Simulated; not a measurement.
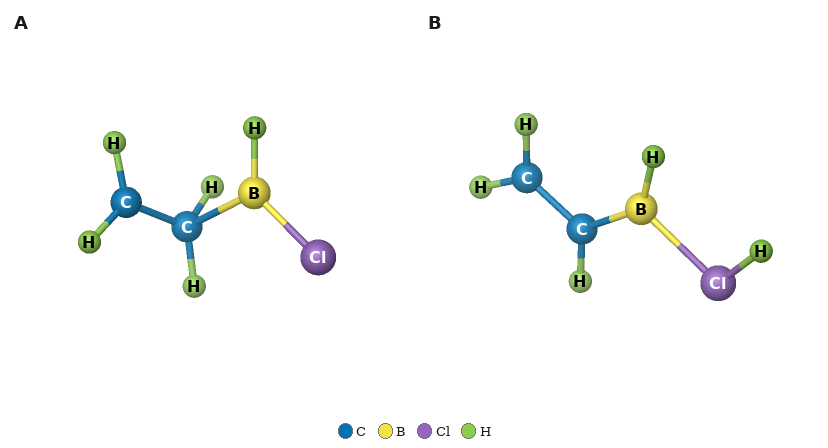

2 stationary structures of one formula. The species has charge +1 and is a spin singlet. Geometries: PBE-D4/def2-SVP. Electronic energies: PBE-D4/def2-SVP, without zero-point energy. No frequency run is at hand to confirm each as a minimum. Each is one conformer, not always the lowest.

Rank them by energy, lowest first.

A is lowest; B lies 51.3 kJ/mol above it.

Cost: of two timed runs behind this (inputs of 9 atoms), the shorter took 13 s of wall time and the longer 28 s, on 2 threads of AMD EPYC 7B13. The hosts were shared, so the times are rough. The program was a development build.
